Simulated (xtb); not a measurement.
# Geometry relaxation of SiNH₂Cl₂O (part 1 of 3)

The run: geometry relaxation of SiNH₂Cl₂O, multiplicity 2. Method and program: GFN2-xTB (xtb 6.7.1).

The geometry: force field.

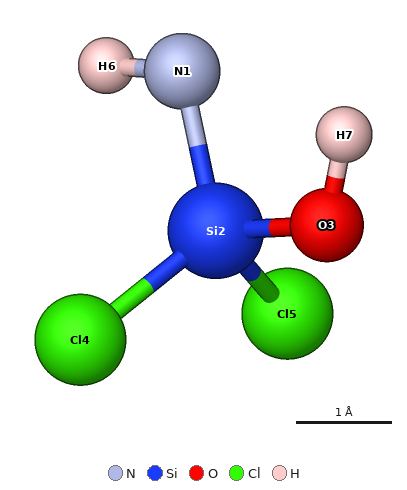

Fig. 1: The structure as given in the input (ball-and-stick view, seen at an oblique angle; atoms are numbered from 1 in the order of the input). Bond lengths as drawn: Cl–Si 1.96 to 2.04 Å, H–N 1.10 Å, H–O 1.00 Å, N–Si 1.72 Å and O–Si 1.62 Å.

The input (mol.xyz)
```
7
Cl2H2NOSi
N     -0.382500     0.520700     1.229800
Si    -0.046400    -0.035100    -0.364500
O      1.153200    -1.072800    -0.038200
Cl    -1.466000    -1.058300    -1.256600
Cl     0.648200     1.374200    -1.660200
H     -1.200300     1.249800     1.105000
H      1.355000    -1.046600     0.939000
```

File input.inp
```
$chrg 0
$spin 1
$end
```

Launched with:
```bash
xtb mol.xyz --opt -I input.inp --json --gfn 2 | tee xtb.out
```

What the program printed
```
* xtb version 6.7.1
   ID    Z sym.   atoms
    1    7 N      1
    2   14 Si     2
    3    8 O      3
    4   17 Cl     4, 5
    5    1 H      6, 7

           -------------------------------------------------
          |                Calculation Setup                |
           -------------------------------------------------

          program call               : xtb mol.xyz --opt -I input.inp --json --gfn 2
          coordinate file            : mol.xyz
          omp threads                :                     1

           -------------------------------------------------
          |                 G F N 2 - x T B                 |
           -------------------------------------------------

      * Hamiltonian:
        H0-scaling (s, p, d)           1.850000    2.230000    2.230000
        zeta-weighting                 0.500000
      * Dispersion:
        s8                             2.700000
        a1                             0.520000
        a2                             5.000000
        s9                             5.000000
      * Repulsion:
        kExp                           1.500000    1.000000
        rExp                           1.000000
      * Coulomb:
        alpha                          2.000000
        third order                    shell-resolved
        anisotropic                    true
        a3                             3.000000
        a5                             4.000000
        cn-shift                       1.200000
        cn-exp                         4.000000
        max-rad                        5.000000

          ...................................................
          :                      SETUP                      :
          :.................................................:
          :  # basis functions                  40          :
          :  # atomic orbitals                  37          :
          :  # shells                           15          :
          :  # electrons                        31          :
          :  max. iterations                   250          :
          :  Hamiltonian                  GFN2-xTB          :
          :  restarted?                      false          :
          :  GBSA solvation                  false          :
          :  PC potential                    false          :
          :  electronic temp.          300.0000000     K    :
          :  accuracy                    1.0000000          :
          :  -> integral cutoff          0.2500000E+02      :
          :  -> integral neglect         0.1000000E-07      :
          :  -> SCF convergence          0.1000000E-05 Eh   :
          :  -> wf. convergence          0.1000000E-03 e    :
          :  Broyden damping             0.4000000          :
          :  net charge                          0          :
          :  unpaired electrons                  1          :
          ...................................................

 iter      E             dE          RMSdq      gap      omega  full diag
   1    -18.8771939 -0.188772E+02  0.751E+00    6.76       0.0  T
   2    -18.8692670  0.792694E-02  0.493E+00    7.40       1.0  T
   3    -18.9063297 -0.370627E-01  0.410E+00    6.41       1.0  T
   4    -18.9285814 -0.222518E-01  0.170E+00    7.14       1.0  T
   5    -18.9359324 -0.735091E-02  0.159E+00    7.28       1.0  T
   6    -18.9379571 -0.202474E-02  0.112E+00    7.33       1.0  T
   7    -18.9380516 -0.945094E-04  0.103E+00    7.34       1.0  T
   8    -18.9387589 -0.707298E-03  0.578E-01    7.40       1.0  T
   9    -18.9387844 -0.254476E-04  0.291E-01    7.37       1.0  T
  10    -18.9390329 -0.248590E-03  0.163E-01    7.42       1.0  T
  11    -18.9390716 -0.386077E-04  0.645E-02    7.42       1.0  T
  12    -18.9389679  0.103681E-03  0.204E-01    7.39       1.0  T
  13    -18.9390753 -0.107406E-03  0.522E-02    7.41       1.0  T
  14    -18.9390601  0.151486E-04  0.902E-02    7.42       1.0  T
  15    -18.9390768 -0.166840E-04  0.396E-02    7.42       1.0  T
  16    -18.9390802 -0.336085E-05  0.857E-03    7.42       4.4  T
  17    -18.9390799  0.288712E-06  0.131E-02    7.41       2.9  T
  18    -18.9390803 -0.387730E-06  0.524E-03    7.42       7.2  T
  19    -18.9390803 -0.662180E-07  0.358E-03    7.42      10.5  T
  20    -18.9390804 -0.324455E-07  0.203E-03    7.42      18.6  T
  21    -18.9390804 -0.953712E-08  0.128E-04    7.42     295.3  T
  22    -18.9390804 -0.261977E-10  0.796E-05    7.42     474.5  T

   *** convergence criteria satisfied after 22 iterations ***

         #    Occupation            Energy/Eh            Energy/eV
      -------------------------------------------------------------
         1        2.0000           -1.0800358             -29.3893
       ...           ...                  ...                  ...
        10        2.0000           -0.4733202             -12.8797
        11        2.0000           -0.4707811             -12.8106
        12        2.0000           -0.4582368             -12.4693
        13        2.0000           -0.4521104             -12.3025
        14        2.0000           -0.4481636             -12.1952
        15        1.7445           -0.4353957             -11.8477
        16        1.2555           -0.4333635             -11.7924 (HOMO)
        17                         -0.1608220              -4.3762 (LUMO)
        18                         -0.1430581              -3.8928
        19                         -0.1274492              -3.4681
        20                         -0.0541204              -1.4727
        21                         -0.0122779              -0.3341
       ...                                ...                  ...
        37                          0.8760032              23.8373
      -------------------------------------------------------------
                  HL-Gap            0.2725415 Eh            7.4162 eV
             Fermi-level           -0.3657362 Eh           -9.9522 eV

 SCC (total)                   0 d,  0 h,  0 min,  0.007 sec
 SCC setup                      ...        0 min,  0.000 sec (  0.920%)
 Dispersion                     ...        0 min,  0.000 sec (  0.365%)
 classical contributions        ...        0 min,  0.000 sec (  0.141%)
 integral evaluation            ...        0 min,  0.001 sec ( 14.152%)
 iterations                     ...        0 min,  0.004 sec ( 62.104%)
 molecular gradient             ...        0 min,  0.001 sec ( 21.233%)
 printout                       ...        0 min,  0.000 sec (  0.979%)

         :::::::::::::::::::::::::::::::::::::::::::::::::::::
         ::                     SUMMARY                     ::
         :::::::::::::::::::::::::::::::::::::::::::::::::::::
         :: total energy             -18.872362251510 Eh    ::
         :: gradient norm              0.103949483488 Eh/a0 ::
         :: HOMO-LUMO gap              7.416231822872 eV    ::
         ::.................................................::
         :: SCC energy               -18.939076584781 Eh    ::
         :: -> isotropic ES            0.055519018804 Eh    ::
         :: -> anisotropic ES         -0.002464861977 Eh    ::
         :: -> anisotropic XC          0.001973189723 Eh    ::
         :: -> dispersion             -0.005876819179 Eh    ::
         :: repulsion energy           0.066714333271 Eh    ::
         :: add. restraining           0.000000000000 Eh    ::
         :: total charge              -0.000000000000 e     ::
         :::::::::::::::::::::::::::::::::::::::::::::::::::::

      -----------------------------------------------------------
     |                   =====================                   |
     |                        A N C O P T                        |
     |                   =====================                   |
     |               Approximate Normal Coordinate               |
     |                Rational Function Optimizer                |
      -----------------------------------------------------------
      -----------------------------------------------------------
     |                   =====================                   |
     |                        A N C O P T                        |
     |                   =====================                   |
     |               Approximate Normal Coordinate               |
     |                Rational Function Optimizer                |
      -----------------------------------------------------------

          ...................................................
          :                      SETUP                      :
          :.................................................:
          :   optimization level            normal          :
          :   max. optcycles                   200          :
          :   ANC micro-cycles                  20          :
          :   degrees of freedom                15          :
          :.................................................:
          :   RF solver                   davidson          :
          :   write xtbopt.log                true          :
          :   linear?                        false          :
          :   energy convergence         0.5000000E-05 Eh   :
          :   grad. convergence          0.1000000E-02 Eh/α :
          :   maxmium RF displ.          1.0000000          :
          :   Hlow (freq-cutoff)         0.1000000E-01      :
          :   Hmax (freq-cutoff)         5.0000000          :
          :   S6 in model hess.         20.0000000          :
          ...................................................

generating ANC from exact Hessian ...
Using Lindh-Hessian (1995)
 Shifting diagonal of input Hessian by    8.2893540451053904E-004
 Lowest  eigenvalues of input Hessian
    0.000000    0.000000    0.000000    0.000000    0.000000    0.000000
    0.010000    0.010280    0.017858    0.020021    0.035194    0.036247
    0.064372    0.095738    0.176780    0.306339    0.484594    0.841829
 Highest eigenvalues
    0.306339    0.484594    0.841829    1.076373    1.238090    1.670264

........................................................................
.............................. CYCLE    1 ..............................
........................................................................

 iter      E             dE          RMSdq      gap      omega  full diag
   1    -18.9390804 -0.189391E+02  0.660E-05    7.42       0.0  T
   2    -18.9390804  0.935358E-10  0.202E-04    7.42     187.5  T
   3    -18.9390804 -0.103775E-09  0.183E-05    7.42    2067.8  T
     SCC iter.                  ...        0 min,  0.001 sec
     gradient                   ...        0 min,  0.001 sec
 * total energy  :   -18.8723623 Eh     change       -0.9052314E-11 Eh
   gradient norm :     0.1039496 Eh/α   predicted     0.0000000E+00 (-100.00%)
   displ. norm   :     0.3019570 α      lambda       -0.1843719E-01
   maximum displ.:     0.2129042 α      in ANC's #8, #6, #12, ...

........................................................................
.............................. CYCLE    2 ..............................
........................................................................

 iter      E             dE          RMSdq      gap      omega  full diag
   1    -18.9493149 -0.189493E+02  0.209E+00    7.49       0.0  T
   2    -18.9472298  0.208519E-02  0.243E+00    7.13       1.0  T
   3    -18.9551082 -0.787845E-02  0.123E+00    7.45       1.0  T
   4    -18.9565738 -0.146558E-02  0.444E-01    7.44       1.0  T
   5    -18.9535001  0.307370E-02  0.123E+00    7.53       1.0  T
   6    -18.9554439 -0.194384E-02  0.831E-01    7.48       1.0  T
   7    -18.9563461 -0.902134E-03  0.423E-01    7.44       1.0  T
   8    -18.9567118 -0.365774E-03  0.620E-02    7.47       1.0  T
   9    -18.9566748  0.370022E-04  0.149E-01    7.47       1.0  T
  10    -18.9566811 -0.627717E-05  0.140E-01    7.47       1.0  T
  11    -18.9567150 -0.339360E-04  0.630E-02    7.47       1.0  T
  12    -18.9567107  0.433465E-05  0.783E-02    7.47       1.0  T
  13    -18.9567208 -0.100876E-04  0.325E-02    7.47       1.2  T
  14    -18.9567229 -0.211220E-05  0.340E-03    7.48      11.1  T
  15    -18.9567229 -0.334533E-08  0.396E-03    7.48       9.5  T
  16    -18.9567229  0.683028E-08  0.449E-03    7.48       8.4  T
  17    -18.9567229 -0.364586E-07  0.598E-04    7.48      63.2  T
  18    -18.9567229 -0.427267E-09  0.250E-04    7.48     151.1  T
     SCC iter.                  ...        0 min,  0.003 sec
     gradient                   ...        0 min,  0.001 sec
 * total energy  :   -18.8851316 Eh     change       -0.1276934E-01 Eh
   gradient norm :     0.0480707 Eh/α   predicted    -0.1005913E-01 ( -21.22%)
   displ. norm   :     0.2224854 α      lambda       -0.6238948E-02
   maximum displ.:     0.1185067 α      in ANC's #5, #8, #12, ...

........................................................................
.............................. CYCLE    3 ..............................
........................................................................
```

Run time: the xtb run behind this (7 atoms in its input) needed 0.07 s (wall time) on one thread of Intel Xeon 6975P-C (Granite Rapids). The host was shared with other jobs.
